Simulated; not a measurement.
**What a change does: single-point calculation on SrTiO3**

System: SrTiO3 (P-6m2, 5 atoms in the cell).
Method of run 1: DFT, PBE, plane waves, PAW, no spin polarisation.

The structure was made by a generator, so it may or may not be a known phase. Text and figures count atoms from 1; the logs count them from 0 in places.

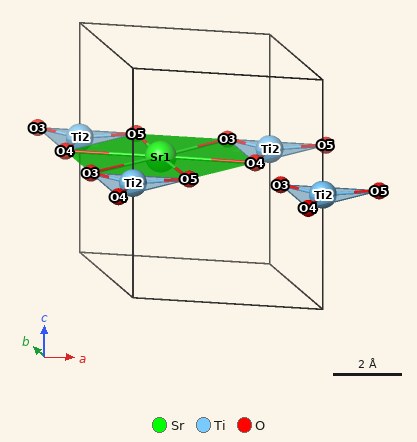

Fig. 1: The input geometry (polyhedral view of the cell of the calculation, with the vacuum cut short, seen slightly off an axis; polyhedra are completed across the faces of the cell; atoms are numbered from 1 in the order of the input).

## Input, run 1
```yaml
crystal:
  lattice:
    - [5.7979418354, 0.0, 0.0]
    - [-2.8989709177, 5.0211649192, 0.0]
    - [0.0, 0.0, 7.2266346036]
  atoms:
    - { symbol: Sr, position: [0.3333333333, 0.6666666667, 0.0] }
    - { symbol: Ti, position: [0.0, 0.0, 0.0] }
    - { symbol: O, position: [0.8270519717, 0.1729480283, 0.0] }
    - { symbol: O, position: [0.8270519717, 0.6541039434, 0.0] }
    - { symbol: O, position: [0.3458960566, 0.1729480283, 0.0] }
basis:
  ecutwfc: 420
  precision: f64
kpoints:
  mp_grid: { grid: [6, 6, 4] }
hamiltonian:
  xc: pbe
scf:
  occupations: { method: gaussian, width: 0.02 }
  eigensolver: { kind: davidson }
  mixing: { preconditioner: kerker }
output:
  forces: true
  eigenvalues: true
  stress: true
```

Launched with:
```bash
dft run input.yaml --threads 1 --pin off --max-ram 2560MiB --backend cpu --events-out ev --progress --plain --runs-dir out
```

Hardware: 1 thread of Intel Xeon @ 2.70GHz, 189 GiB of memory available, shared host.

## Output, shortened to warnings, some set-up lines, iterations and results (run 1)
```
Basis set: ecut = 420 eV, 4129 PW (Γ), exchange–correlation on 80×80×100 points (8 copies of the dense FFT grid, shifted against one another)
Symmetry: 12 space group operations
k-points: 21 of 144 (time reversal used)
Initial density: superposition of atomic densities (neutral atoms: chi_scale 0, normalization atom), corrected by the library's trained network
[...]
SCF iter   1: F=—  HF=-7748.854096 eV  |F-HF|=—  |Δ(HF+E_count)|=         —  Δρ=4.60e-3  dr2=7.34e-2  ethr=1.77e-3  ⟨swp⟩=13.8  Hψ=2908  notcnv=0
SCF iter   2: F=—  HF=-7748.856873 eV  |F-HF|=—  |Δ(HF+E_count)|=   2.78e-3  Δρ=3.34e-3  dr2=2.94e-2  ethr=1.84e-4  ⟨swp⟩=4.7  Hψ=1427  notcnv=0  defer=6
SCF iter   3: F=—  HF=-7748.859075 eV  |F-HF|=—  |Δ(HF+E_count)|=   2.20e-3  Δρ=1.75e-3  dr2=2.05e-2  ethr=7.34e-5  ⟨swp⟩=5.7  Hψ=1372  notcnv=0  defer=24
SCF iter   4: F=—  HF=-7748.862067 eV  |F-HF|=—  |Δ(HF+E_count)|=   2.99e-3  Δρ=8.17e-4  dr2=5.51e-3  ethr=5.11e-5  ⟨swp⟩=6.9  Hψ=1243  notcnv=0  defer=4
SCF iter   5: F=—  HF=-7748.863251 eV  |F-HF|=—  |Δ(HF+E_count)|=   1.18e-3  Δρ=6.13e-4  dr2=1.99e-3  ethr=1.38e-5  ⟨swp⟩=6.3  Hψ=1427  notcnv=0  defer=18
SCF iter   6: F=—  HF=-7748.864715 eV  |F-HF|=—  |Δ(HF+E_count)|=   1.46e-3  Δρ=3.56e-4  dr2=7.85e-4  ethr=4.98e-6  ⟨swp⟩=5.1  Hψ=1296  notcnv=0  defer=21
SCF iter   7: F=—  HF=-7748.865157 eV  |F-HF|=—  |Δ(HF+E_count)|=   4.42e-4  Δρ=1.97e-4  dr2=2.76e-4  ethr=1.96e-6  ⟨swp⟩=4.7  Hψ=1140  notcnv=0  defer=6
SCF iter   8: F=—  HF=-7748.865401 eV  |F-HF|=—  |Δ(HF+E_count)|=   2.44e-4  Δρ=2.28e-4  dr2=2.05e-4  ethr=6.90e-7  ⟨swp⟩=5.4  Hψ=1376  notcnv=0  defer=6
SCF iter   9: F=—  HF=-7748.865412 eV  |F-HF|=—  |Δ(HF+E_count)|=   1.06e-5  Δρ=5.14e-5  dr2=1.95e-5  ethr=4.81e-8  ⟨swp⟩=3.5  Hψ=2170  notcnv=0  defer=1
SCF iter  10: F=—  HF=-7748.865323 eV  |F-HF|=—  |Δ(HF+E_count)|=   8.86e-5  Δρ=4.09e-5  dr2=8.40e-6  ethr=4.81e-8  ⟨swp⟩=3.0  Hψ=1062  notcnv=0  defer=1
SCF iter  11: F=—  HF=-7748.865327 eV  |F-HF|=—  |Δ(HF+E_count)|=   3.98e-6  Δρ=2.49e-5  dr2=2.31e-6  ethr=2.10e-8  ⟨swp⟩=3.5  Hψ=1015  notcnv=0  defer=1
SCF iter  12: F=—  HF=-7748.865329 eV  |F-HF|=—  |Δ(HF+E_count)|=   1.22e-6  Δρ=8.01e-6  dr2=1.44e-7  ethr=5.76e-9  ⟨swp⟩=4.1  Hψ=1153  notcnv=0  defer=1
SCF iter  13: F=-7748.865329 eV  HF=-7748.865329 eV  |F-HF|=1.46e-8  |Δ(HF+E_count)|=   2.02e-8  Δρ=2.38e-6  dr2=1.33e-8  ethr=3.60e-10  ⟨swp⟩=3.9  Hψ=1184  notcnv=0  defer=1
SCF 1 converged in 13 iterations: F = -7748.865329 eV  dr2 = 1.33e-8
  Residual-converged pass: ⟨swp⟩=4.0  Hψ=1427  notcnv=0  max |occ|·‖R‖ = 6.6e-6 eV (tolerance 6.7e-6 eV)  dr2=1.30e-8  dr2_onsite=1.14e-9  max |Δocc| = 0.0e0
SCF converged after 13 iterations
Free energy (F): -7748.865329 eV
Harris-Foulkes:  -7748.865329 eV  (|F-HF|=1.46e-8)
Internal energy: -7748.865329 eV  (E = F + TS)
E sigma→0 (E₀):  -7748.865329 eV
Fermi energy:    0.623915 eV
--- Per-component energies (eV) ---
  E_band       = -593.637719
  E_kinetic    = 1040.337256
  E_local      = -6478.471898  (includes V_loc(G=0)·N_el)
  E_nonlocal   = 351.599749
  E_hartree    = 2687.553202
  E_xc         = -491.273126
  E_vxc        = -564.838419  (∫ρ·V_xc dr)
  E_paw        = -4215.354257  (= ΣΔE_a)
  E_vpaw       = -317.373935  (= ΣTr[D̂ρ^β])
  E_aug_tail   = 0.007311  (compensation charges beyond the density's cutoff)
  E_ewald      = -643.263565
  E_smearing   = -0.000000  (= −TS)
  E_closure    = -0.000000  (closes the sum)
  Σ components = -7748.865329   (vs F -7748.865329, Δ=0.00e0)
--- Forces (eV/Å), atoms counted from 1 ---
  atom   1  Sr     0.00000000    -0.00000000     0.00000000
  atom   2  Ti    -0.00000000    -0.00000000     0.00000000
  atom   3  O      0.00008473    -0.00004892     0.00000000
  atom   4  O      0.00000000     0.00009784     0.00000000
  atom   5  O     -0.00008473    -0.00004892     0.00000000
  max |Σ_I F_I| component: 2.29e-16 eV/Å
--- Stress (GPa, compression-positive) ---
        0.002530       0.000000       0.000000
        0.000000       0.002530       0.000000
        0.000000       0.000000       0.048667
  P = ⅓ Tr σ = 0.0179 GPa (0.179 kbar)
```

The input of run 2 differs as follows (lines with − go, lines with + come):
```diff
-  ecutwfc: 420
-  precision: f64
+  ecutwfc: "800 eV"
-  mp_grid: { grid: [6, 6, 4] }
+  mp_grid: { grid: [5, 5, 5] }
-  eigensolver: { kind: davidson }
-  mixing: { preconditioner: kerker }
```

Predict how the results change.

The free energy of run 2 is 4.3 meV per atom lower, the joint effect of these numerical settings, which can't be told apart here. The SCF takes 8 iterations against 13. The irreducible k-points go from 21 to 15. The plane waves at Γ go from 4129 to 10875.

## Output, shortened to warnings, some set-up lines, iterations and results (run 2)
```
Basis set: ecut = 800 eV, 10875 PW (Γ), exchange–correlation on 108×108×144 points (8 copies of the dense FFT grid, shifted against one another)
Symmetry: 12 space group operations
k-points: 15 of 125 (time reversal used)
Initial density: superposition of atomic densities (neutral atoms: chi_scale 0, normalization atom), corrected by the library's trained network
[...]
SCF iter   1: F=—  HF=-7748.876733 eV  |F-HF|=—  |Δ(HF+E_count)|=         —  Δρ=4.73e-3  dr2=7.59e-2  ethr=1.77e-3  ⟨swp⟩=8.9  Hψ=2322  notcnv=0
SCF iter   2: F=—  HF=-7748.889183 eV  |F-HF|=—  |Δ(HF+E_count)|=   1.25e-2  Δρ=5.58e-3  dr2=6.62e-2  ethr=1.90e-4  ⟨swp⟩=3.1  Hψ=724  notcnv=0  defer=15
SCF iter   3: F=—  HF=-7748.884507 eV  |F-HF|=—  |Δ(HF+E_count)|=   4.68e-3  Δρ=2.11e-3  dr2=1.75e-2  ethr=1.65e-4  ⟨swp⟩=3.1  Hψ=591  notcnv=0
SCF iter   4: F=—  HF=-7748.886405 eV  |F-HF|=—  |Δ(HF+E_count)|=   1.90e-3  Δρ=8.64e-4  dr2=2.65e-3  ethr=4.37e-5  ⟨swp⟩=4.1  Hψ=622  notcnv=0
SCF iter   5: F=—  HF=-7748.886529 eV  |F-HF|=—  |Δ(HF+E_count)|=   1.25e-4  Δρ=2.34e-4  dr2=1.66e-4  ethr=6.63e-6  ⟨swp⟩=2.9  Hψ=569  notcnv=0
SCF iter   6: F=—  HF=-7748.886554 eV  |F-HF|=—  |Δ(HF+E_count)|=   2.51e-5  Δρ=3.94e-5  dr2=2.73e-6  ethr=4.16e-7  ⟨swp⟩=2.0  Hψ=520  notcnv=0
SCF iter   7: F=—  HF=-7748.886672 eV  |F-HF|=—  |Δ(HF+E_count)|=   1.18e-4  Δρ=1.70e-5  dr2=3.37e-7  ethr=6.81e-9  ⟨swp⟩=2.0  Hψ=588  notcnv=0
SCF iter   8: F=-7748.886672 eV  HF=-7748.886672 eV  |F-HF|=1.99e-8  |Δ(HF+E_count)|=   7.93e-8  Δρ=4.14e-6  dr2=2.88e-8  ethr=2.50e-10  ⟨swp⟩=7.8  Hψ=1922  notcnv=0
SCF 1 converged in 8 iterations: F = -7748.886672 eV  dr2 = 2.88e-8
SCF converged after 8 iterations
Free energy (F): -7748.886672 eV
Harris-Foulkes:  -7748.886672 eV  (|F-HF|=1.99e-8)
Internal energy: -7748.886672 eV  (E = F + TS)
E sigma→0 (E₀):  -7748.886672 eV
Fermi energy:    0.612396 eV
--- Per-component energies (eV) ---
  E_band       = -593.631569
  E_kinetic    = 1039.987124
  E_local      = -6478.474622  (includes V_loc(G=0)·N_el)
  E_nonlocal   = 351.935545
  E_hartree    = 2687.572001
  E_xc         = -491.181276
  E_vxc        = -564.720552  (∫ρ·V_xc dr)
  E_paw        = -4215.462370  (= ΣΔE_a)
  E_vpaw       = -317.506628  (= ΣTr[D̂ρ^β])
  E_aug_tail   = 0.000489  (compensation charges beyond the density's cutoff)
  E_ewald      = -643.263565
  E_smearing   = -0.000000  (= −TS)
  E_closure    = -0.000000  (closes the sum)
  Σ components = -7748.886672   (vs F -7748.886672, Δ=0.00e0)
--- Forces (eV/Å), atoms counted from 1 ---
  atom   1  Sr     0.00000000    -0.00000000     0.00000000
  atom   2  Ti     0.00000000    -0.00000000     0.00000000
  atom   3  O      0.00420443    -0.00242743     0.00000000
  atom   4  O      0.00000000     0.00485485     0.00000000
  atom   5  O     -0.00420443    -0.00242743     0.00000000
  max |Σ_I F_I| component: 2.08e-16 eV/Å
--- Stress (GPa, compression-positive) ---
       -0.006396      -0.000000       0.000000
        0.000000      -0.006396       0.000000
        0.000000       0.000000       0.049065
  P = ⅓ Tr σ = 0.0121 GPa (0.121 kbar)
```

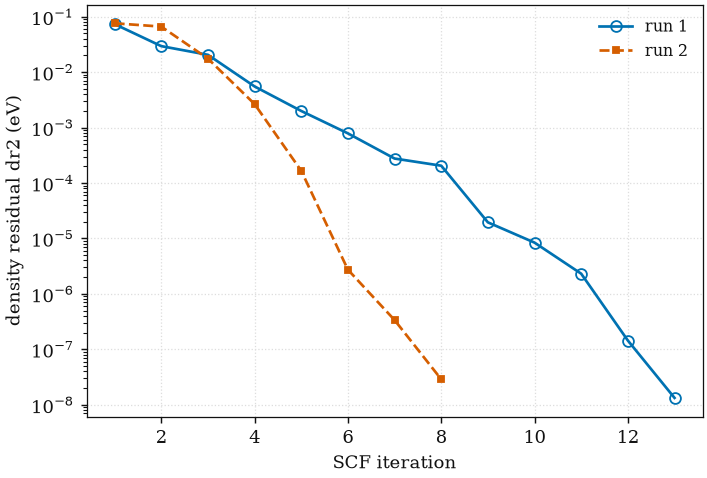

Fig. 2: Convergence of the two runs: density residual dr2 against the SCF iteration. Run 1 takes 13 iterations in all, and run 2 takes 8.

## The two runs side by side

| quantity | run 1 | run 2 |
| --- | --- | --- |
| outcome | converged | converged |
| free energy per atom (eV) | −1549.7731 | −1549.7773 |
| gap on the mesh (eV) | 1.38 | 1.40 |
| pressure (GPa) | 0.02 | 0.01 |
| largest force (eV/Å) | 0.000 | 0.005 |
| SCF iterations | 13 | 8 |
| irreducible k-points | 21 | 15 |
| plane waves at Γ | 4129 | 10875 |
| wall time (shared host) | 24 s | 24 s |

For run 2: These settings are looser than, or depart from, a standard set-up, so the numbers are not reference values for this system.
